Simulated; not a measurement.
# SnS2 monolayer (2H): modes against uniaxial strain along the armchair direction, normal to a, with the width clamped, part 2 of 2

Wanted: the shifts of the zone-centre modes of SnS2 monolayer (2H) with strain.

DFT PBE, scalar-relativistic, plane waves, PAW; PAW set soft_1.

So far, highest optical mode at the zone centre (no LO-TO term) (cm⁻¹): step 5 (zone-centre response at rest) 350.

## (6) A member of the series: uniaxial strain of +5 % along the armchair direction, normal to a, with the width clamped

The cell takes a uniaxial strain of +5 % along the armchair direction, normal to a, with the width clamped. The cell is held, and the atoms relax in it.

Input file input.yaml:

```yaml
crystal:
  lattice:
    - [3.6146835412, 0.0, 0.0]
    - [-1.8073417706, 3.2869281618, 0.0]
    - [0.0, 0.0, 30.0]
  atoms:
    - { symbol: Sn, position: [0.3334254002, 0.6668508003, 0.3333333333] }
    - { symbol: S, position: [0.6666206333, 0.3332412665, 0.3870192398] }
    - { symbol: S, position: [0.6666206333, 0.3332412665, 0.2796474268] }
  periodic: [true, true, false]
kpoints:
  mp_grid: { grid: [9, 9, 1] }
hamiltonian:
  xc: pbe
  pseudopotentials: { kind: paw, paw: { folder: soft_1 } }
scf:
  occupations: { method: gaussian, width: 0.02 }
output:
  forces: true
  stress: true
  eigenvalues: true
relax:
  adjacent_minimum: "off"
  f_tol: 0.001
  max_steps: 60
```

Command:

```sh
$ dft run input.yaml --threads 4 --pin off --max-ram 16384MiB --backend cpu --events-out ev --progress --plain --runs-dir out
```

Numbers of over 12 decimals in the logs are rounded to 6 here.

Log:

```text
[...]
--- Relaxed structure (5 steps of the walk, 4 accepted, 0 SCFs on fresh bases) ---
  F+E_penalty+E_count = -7828.62871479 eV   max|allowed force component| = 4.601e-4 eV/Å
  cell:  # Å, volume = 356.4362 Å³
    - [3.6146835412, 0.0, 0.0]
    - [-1.8073417706, 3.2869281618, 0.0]
    - [0.0, 0.0, 30.0]
  atoms:
    - { symbol: Sn, position: [0.333118, 0.666235, 0.3333333333] }
    - { symbol: S, position: [0.666775, 0.333549, 0.386992] }
    - { symbol: S, position: [0.666775, 0.333549, 0.279675] }
[key lines of the parts left out:]
SCF converged after 2 iterations
Free energy (F): -7828.628715 eV
Fermi energy:    -6.161287 eV
P = ½ c Tr σ = -2.3632 N/m
```

Wall time 22 s (4 threads of Arm Neoverse V1, shared host); peak memory 0.65 GiB; 84 s of CPU time.

Hardly anything moved in the relaxation; the energy changed by under 0.2 meV an atom.

Numbers from this step:

* gap on the k-mesh: 0.6459 eV
* area per atom: 3.96 Å²

The largest force component left is 0.46 meV/Å.

## (7) Modes of this member: uniaxial strain of +5 % along the armchair direction, normal to a, with the width clamped

The zone-centre modes follow for uniaxial strain of +5 % along the armchair direction, normal to a, with the width clamped.

input.yaml, the sections that differ from step 6:

```yaml
crystal:
  lattice:
    - [3.6146835412, 0.0, 0.0]
    - [-1.8073417706, 3.2869281618, 0.0]
    - [0.0, 0.0, 30.0]
  atoms:
    - { symbol: Sn, position: [0.3331175148, 0.6662350295, 0.3333333333] }
    - { symbol: S, position: [0.666774576, 0.3335491519, 0.3869919511] }
    - { symbol: S, position: [0.666774576, 0.3335491519, 0.2796747155] }
  periodic: [true, true, false]
scf:
  occupations: { method: fixed }
output:
  eigenvalues: true
phonons:
  method: dfpt
# kpoints, hamiltonian: as in step 6
# relax: removed
```

Log:

```text
zone centre: on kpoints.mp_grid the ground state, and the responses unless they are solved on pairs of k-points, stand on 25 of the mesh's 81 k-points, reduced under 2 symmetry operations, with k and −k counted as one. Each operation leaves every solved displacement unchanged or reverses it
[...]
Crystal: 3 atoms, lattice volume = 356.436 Å³
Basis set: ecut = 420 eV, 6953 PW (Γ), exchange–correlation on 54×54×432 points (8 copies of the dense FFT grid, shifted against one another)
Bands: 17, of which v1, the nominal top of the filled ones, is band 13 counted from 1 (12 counted from 0)
Symmetry: 4 space group operations
k-points: 25 of 81 (irreducible under 2 space group operations, time reversal used)
[...]
SCF iter   1: F=—  HF=-7829.294102 eV  |F-HF|=—  |Δ(HF+E_count)|=         —  Δρ=1.81e-2  dr2=2.37e0  ethr=3.10e-3  ⟨swp⟩=7.6  Hψ=2549  notcnv=0  defer=48
[...]
SCF iter  10: F=-7828.628715 eV  HF=-7828.628715 eV  |F-HF|=6.09e-11  |Δ(HF+E_count)|=  2.16e-10  Δρ=1.03e-7  dr2=2.70e-11  ethr=1.00e-12  ⟨swp⟩=22.6  Hψ=5567  notcnv=0
SCF 1 converged in 10 iterations: F = -7828.628715 eV  dr2 = 2.70e-11
[...]
SCF converged after 10 iterations
Free energy (F): -7828.628715 eV
[...]
Internal energy: -7828.628715 eV  (E = F + TS)
E sigma→0 (E₀):  -7828.628715 eV
Fermi energy:    -6.483830 eV
[...]
--- Band table (eV; the first three rows and the last of 25) ---
  k-point 0: bands = [... 9 lower, -7.5080, -7.2767, -6.7003, -6.4838, -5.7414, -2.2715, -1.9656, -1.4693]
  k-point 1: bands = [... 9 lower, -7.7512, -7.4484, -7.1271, -6.5432, -5.1143, -2.3494, -1.7306, -1.2551]
  k-point 2: bands = [... 9 lower, -8.5479, -7.8305, -7.2077, -6.6864, -4.7901, -2.8549, -1.0327, -0.8648]
  k-point 24: bands = [... 9 lower, -9.6443, -9.5351, -7.7054, -6.7454, -4.9754, -2.9203, -1.4980, -0.6866]
[...]
ASR residual: 7.872e-5 → 0.000e0 eV/Å²; symmetrization residual: 6.816e-6 eV/Å²
  ASR residual per site (eV/Å²): 7.87e-5 7.23e-5 7.23e-5
  Γ frequencies (cm⁻¹): -147.43 -123.62 0.00 0.00 0.00 160.06 179.39 315.36 344.10
[...]
```

The job ended after 36 s (4 threads; peak memory 1 GiB).

This step gave:

```
sum-rule residual before enforcement                    : 7.87e-5 eV/Å²
point group                                             : mm2
highest optical mode at the zone centre (no LO-TO term) : 344.1 cm⁻¹
lowest optical zone-centre mode                         : -147.4 cm⁻¹
```

Without the LO-TO term. Patterns of degenerate modes are one choice out of their space. Modes at Γ, with each element's share of the kinetic energy (negative means imaginary):

| mode | frequency (cm⁻¹) | symmetry | Sn % | S % |
| --- | --- | --- | --- | --- |
| 1 | -147.4 | B1 | 0 | 100 |
| 2 | -123.6 | A2 | 0 | 100 |
| 3 | 0.0 | acoustic | 65 | 35 |
| 4 | 0.0 | acoustic | 65 | 35 |
| 5 | 0.0 | acoustic | 65 | 35 |
| 6 | 160.1 | A1 | 35 | 65 |
| 7 | 179.4 | B2 | 35 | 65 |
| 8 | 315.4 | B1 | 35 | 65 |
| 9 | 344.1 | A1 | 0 | 100 |

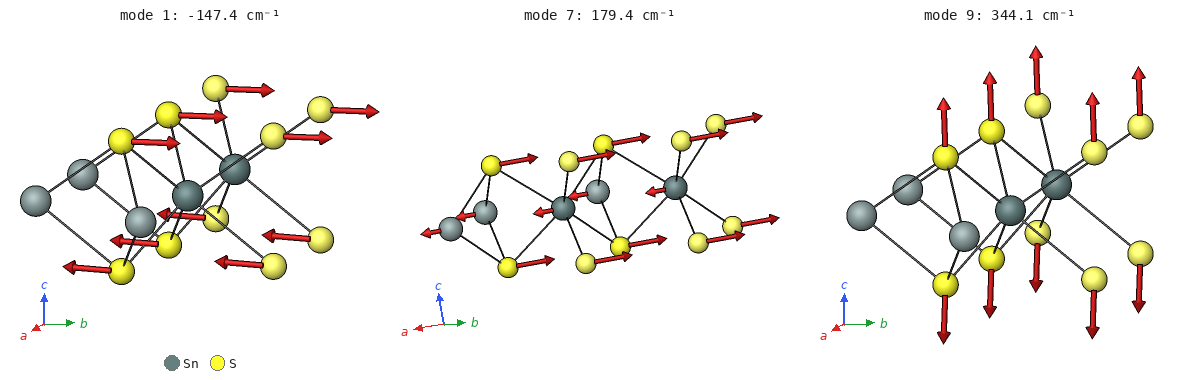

Displacement patterns of modes 1, 7 and 9 at Γ; arrows are exaggerated. 2×1×1 cells are drawn. Some periodic images of atoms are drawn too.

The lowest optical mode is imaginary, 147.4i cm⁻¹, so the energy falls along it, and the highest lies at 344.1 cm⁻¹.

## (8) A member of the series: uniaxial strain of -3 % along the armchair direction, normal to a, with the width clamped

The cell takes a uniaxial strain of -3 % along the armchair direction, normal to a, with the width clamped. The cell is held, and the atoms relax in it.

Input file input.yaml:

```yaml
crystal:
  lattice:
    - [3.6146835412, 0.0, 0.0]
    - [-1.8073417706, 3.0364955402, 0.0]
    - [0.0, 0.0, 30.0]
  atoms:
    - { symbol: Sn, position: [0.3326218045, 0.665243609, 0.3333333333] }
    - { symbol: S, position: [0.6670224311, 0.3340448622, 0.3873152224] }
    - { symbol: S, position: [0.6670224311, 0.3340448622, 0.2793514442] }
  periodic: [true, true, false]
kpoints:
  mp_grid: { grid: [9, 9, 1] }
hamiltonian:
  xc: pbe
  pseudopotentials: { kind: paw, paw: { folder: soft_1 } }
scf:
  occupations: { method: gaussian, width: 0.02 }
output:
  forces: true
  stress: true
  eigenvalues: true
relax:
  adjacent_minimum: "off"
  f_tol: 0.001
  max_steps: 60
```

Log:

```text
[...]
Crystal: 3 atoms, lattice volume = 329.279 Å³
Basis set: ecut = 420 eV, 6361 PW (Γ), exchange–correlation on 50×48×432 points (8 copies of the dense FFT grid, shifted against one another)
Bands: 17, of which v1, the nominal top of the filled ones, is band 13 counted from 1 (12 counted from 0)
Symmetry: 4 space group operations
[...]
--- Relaxed structure (5 steps of the walk, 4 accepted, 0 SCFs on fresh bases) ---
  F+E_penalty+E_count = -7828.67091842 eV   max|allowed force component| = 2.837e-5 eV/Å
  cell:  # Å, volume = 329.2791 Å³
    - [3.6146835412, 0.0, 0.0]
    - [-1.8073417706, 3.0364955402, 0.0]
    - [0.0, 0.0, 30.0]
  atoms:
    - { symbol: Sn, position: [0.332131, 0.664262, 0.3333333333] }
    - { symbol: S, position: [0.667268, 0.334536, 0.387383] }
    - { symbol: S, position: [0.667268, 0.334536, 0.279283] }
[key lines of the parts left out:]
SCF converged after 4 iterations
Free energy (F): -7828.670918 eV
Fermi energy:    -5.900050 eV
P = ½ c Tr σ = 1.8191 N/m
```

Elapsed: 20 s, on 4 threads; peak memory 0.62 GiB.

Hardly anything moved in the relaxation; the energy changed by under 0.2 meV an atom.

This step gave:

```yaml
gap_on_the_k_mesh: 0.6474 eV
area_per_atom: 3.659 Å²
```

The largest force component left is 0.028 meV/Å.

## (9) Zone-centre modes of the member: uniaxial strain of -3 % along the armchair direction, normal to a, with the width clamped

The zone-centre modes follow for uniaxial strain of -3 % along the armchair direction, normal to a, with the width clamped.

input.yaml, the sections that differ from step 8:

```yaml
crystal:
  lattice:
    - [3.6146835412, 0.0, 0.0]
    - [-1.8073417706, 3.0364955402, 0.0]
    - [0.0, 0.0, 30.0]
  atoms:
    - { symbol: Sn, position: [0.3321308729, 0.6642617458, 0.3333333333] }
    - { symbol: S, position: [0.6672678969, 0.3345357938, 0.387383357] }
    - { symbol: S, position: [0.6672678969, 0.3345357938, 0.2792833096] }
  periodic: [true, true, false]
scf:
  occupations: { method: fixed }
output:
  eigenvalues: true
phonons:
  method: dfpt
# kpoints, hamiltonian: as in step 8
# relax: removed
```

Log:

```text
[...]
Crystal: 3 atoms, lattice volume = 329.279 Å³
Basis set: ecut = 420 eV, 6361 PW (Γ), exchange–correlation on 60×60×432 points (8 copies of the dense FFT grid, shifted against one another)
Bands: 17, of which v1, the nominal top of the filled ones, is band 13 counted from 1 (12 counted from 0)
Symmetry: 4 space group operations
k-points: 25 of 81 (irreducible under 2 space group operations, time reversal used)
[...]
k-point 2: bands = [... 9 lower, -8.4159, -7.9380, -7.3485, -6.7104, -4.4280, -2.5272, -0.6646, -0.5727]
  k-point 24: bands = [... 9 lower, -9.7054, -9.6890, -7.7265, -6.8713, -4.4787, -2.7289, -0.5116, 0.1786]
  ° read free of the cell's end (the report's vacuum.weakly_bound_levels)
[...]
ASR residual: 6.217e-5 → 0.000e0 eV/Å²; symmetrization residual: 8.254e-6 eV/Å²
  ASR residual per site (eV/Å²): 6.22e-5 5.29e-6 5.29e-6
  Γ frequencies (cm⁻¹): -115.28 -101.58 0.00 0.00 0.00 188.87 195.51 346.81 353.70
[...]
[key lines of the parts left out:]
SCF converged after 11 iterations
Free energy (F): -7828.670918 eV
Fermi energy:    -6.223525 eV
```

Elapsed: 36 s, on 4 threads; peak memory 1.1 GiB.

This step gave:

```
sum-rule residual before enforcement                    : 6.22e-5 eV/Å²
highest optical mode at the zone centre (no LO-TO term) : 353.7 cm⁻¹
lowest optical zone-centre mode                         : -115.3 cm⁻¹
```

Without the LO-TO term. Patterns of degenerate modes are one choice out of their space. Modes at Γ, with each element's share of the kinetic energy (negative means imaginary):

| mode | frequency (cm⁻¹) | symmetry | Sn % | S % |
| --- | --- | --- | --- | --- |
| 1 | -115.3 | A2 | 0 | 100 |
| 2 | -101.6 | B1 | 0 | 100 |
| 3 | 0.0 | acoustic | 65 | 35 |
| 4 | 0.0 | acoustic | 65 | 35 |
| 5 | 0.0 | acoustic | 65 | 35 |
| 6 | 188.9 | B2 | 35 | 65 |
| 7 | 195.5 | A1 | 35 | 65 |
| 8 | 346.8 | B1 | 35 | 65 |
| 9 | 353.7 | A1 | 0 | 100 |

The lowest optical mode is imaginary, 115.3i cm⁻¹, so the energy falls along it, and the highest lies at 353.7 cm⁻¹.

## (10) The series together

The members are set side by side, also those not shown above.

Energies are extrapolated to zero smearing, and E0 is that at rest; imaginary frequencies occur in the series; the cell is clamped and the atoms are relaxed. State of the crystal along the series:

| strain (%) | E - E0 (meV/atom) | gap on mesh (eV) |
| --- | --- | --- |
| -3 | 9.949 | 0.6474 |
| -2 | 4.347 | 0.7199 |
| -1 | 1.067 | 0.7885 |
| 0 | 0 | 0.853 |
| 1 | 1.036 | 0.8165 |
| 2 | 4.068 | 0.7766 |
| 3 | 8.984 | 0.7344 |
| 4 | 15.67 | 0.6906 |
| 5 | 24.02 | 0.6459 |

Optical modes are counted from below at rest and tracked from member to member by their patterns, and modes that stay within 0.3 cm⁻¹ of each other stand once; labels, where given, are those at rest, then, where named, those of the strained cell; imaginary frequencies occur in the series; the cell is clamped and the atoms are relaxed. Optical modes along the series:

| strain (%) | optical mode 1 E'' single part (cm⁻¹) | optical mode 2 E'' to A2 single part (cm⁻¹) | optical mode 3 E' to A1 single part (cm⁻¹) | optical mode 4 E' single part (cm⁻¹) | optical mode 5 A2'' (cm⁻¹) | optical mode 6 A1' to A1 (cm⁻¹) |
| --- | --- | --- | --- | --- | --- | --- |
| -3 | -101.6 | -115.3 | 195.5 | 188.9 | 346.8 | 353.7 |
| -2 | -107.5 | -116.7 | 192.2 | 187.4 | 342.9 | 352.5 |
| -1 | -113.4 | -118 | 188.5 | 186 | 338.9 | 351.3 |
| 0 | -119.3 | -119.3 | 184.6 | 184.6 | 335 | 350.1 |
| 1 | -125.1 | -120.4 | 180.3 | 183.3 | 331 | 348.9 |
| 2 | -130.8 | -121.4 | 175.8 | 182.2 | 327.1 | 347.7 |
| 3 | -136.5 | -122.3 | 170.9 | 181.1 | 323.1 | 346.5 |
| 4 | -142 | -123 | 165.6 | 180.2 | 319.2 | 345.3 |
| 5 | -147.4 | -123.6 | 160.1 | 179.4 | 315.4 | 344.1 |

Value and slope at zero strain of a cubic (a lower polynomial where under five rows exist) through the rows within 2 % of rest. Slopes at rest:

| mode | frequency (cm⁻¹) | shift per percent of strain (cm⁻¹) |
| --- | --- | --- |
| optical mode 3 E' to A1 single part | 184.6 | -4.09 |
| optical mode 4 E' single part | 184.6 | -1.33 |
| optical mode 5 A2'' | 335 | -3.96 |
| optical mode 6 A1' to A1 | 350.1 | -1.21 |

## (11) What came out

```json
{
 "members": "9",
 "highest optical mode at the zone centre (no LO-TO term), at rest": "350.1 cm⁻¹",
 "optical mode 3 E' to A1 single part, shift per percent": "-4.09 cm⁻¹",
 "optical mode 4 E' single part, shift per percent": "-1.33 cm⁻¹",
 "optical mode 5 A2'', shift per percent": "-3.96 cm⁻¹",
 "optical mode 6 A1' to A1, shift per percent": "-1.21 cm⁻¹"
}
```

In words: The strain lowers the symmetry: the level at 184.6 cm⁻¹ splits, into 160.1 and 179.4 cm⁻¹ at +5 %. The fastest shift in the table of slopes is -4.1 cm⁻¹ for each percent (optical mode 3 E' to A1 single part). The width is clamped, so the contraction across the strain that a free sheet shows is left out. A mode is imaginary at strain (%) -3, -2, -1, 0, 1, 2, 3, 4 and 5, where this structure is not a minimum. These are harmonic frequencies at zero temperature: anharmonic shifts, linewidths and thermal expansion are left out. Spin-orbit coupling is left out, which can matter for the heavy elements here. The starting cell was built on a prototype and not taken from a measurement. Only the zone centre was solved, so an instability at another wavevector cannot show here. In a sheet the LO-TO splitting vanishes at the zone centre, so no such term is missing here.

[Logs are printed without paths, hosts, clocks, repeated set-up lines and the standing remarks that a program may print on its own settings, such as how far it seeks lower states.]

[Hosts, paths, dates, database ids (printed as entryN), source tags and the programs' standing remarks are cut or masked in the printed files.]
